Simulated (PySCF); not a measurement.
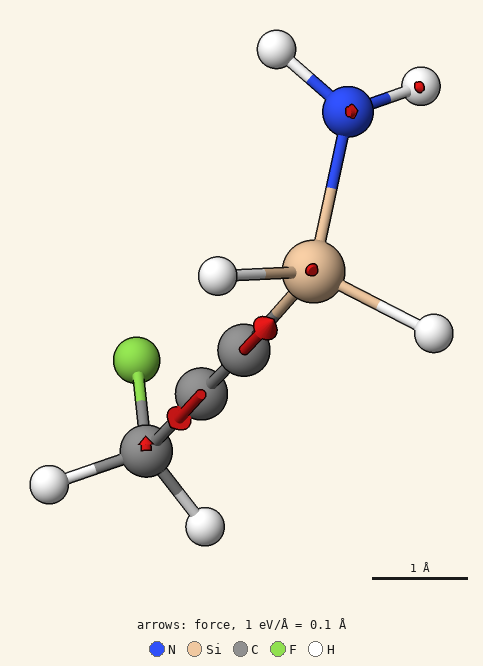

Starting geometry of C$_{3}$H$_{6}$FNSi with the computed forces as red arrows. A ball-and-stick model, seen from a free direction.

The start comes from GFN2-xTB. Its atoms were then displaced at random by about 0.01 Å.

All numbers below come from PySCF 2.14.0, density-fitted response routines, PBE0-D3(BJ)/def2-SVP geometry optimisation, gas phase. 

Is this structure relaxed? If not, where do the atoms go?

It isn't relaxed: the largest force vector, on a C atom, is 8.57 eV/Å. The final displacements follow the starting forces only in part (cosine between the two patterns 0.34). The largest move after the best rigid fit is that of an H atom, 0.072 Å. Largest moves by element: H 0.072 Å, F 0.059 Å, C 0.056 Å, N 0.033 Å, Si 0.029 Å. Among the contacts that change: C–C 1.156 → 1.219 Å, H–Si 1.451 → 1.490 Å, C–Si 1.877 → 1.848 Å, C–F 1.394 → 1.370 Å. Bond angles that change, for instance: H–Si–H 116.4° → 111.1°, N–Si–H 104.5° → 108.4°, H–C–H 110.8° → 107.8°. The energy falls by 7.71 kcal/mol in 9 geometry steps. Cost: 53 s on 1 thread of Arm Neoverse V1, with other jobs on the host.
